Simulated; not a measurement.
```xyz
5
charge 0, multiplicity 1
N    -0.2489    0.5482   -0.3954
Sn    0.4021   -0.0003    1.4927
F     0.9334   -1.8705    0.6411
H    -0.7946    1.4867   -0.7179
H    -0.1648   -0.0495   -1.1735
```

Geometry: atoms displaced at random (about 0.06 Å) from a stationary point of PBE0-D4.

Work out the structure from the coordinates.

Formula FH₂NSn. SMILES: `[NH2][Sn][F]`. Coordination: 1 N trigonal planar; 1 Sn bent.

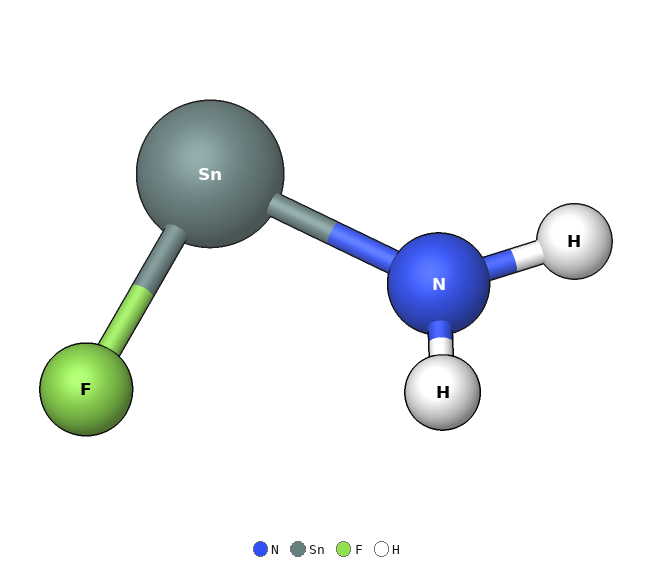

Figure made from data computed with an electronic-structure code.

The PBE0-D4/def2-TZVPP run behind this (5 atoms in its input) took 3.4 s on 2 threads (processor not recorded). The program was a development build.
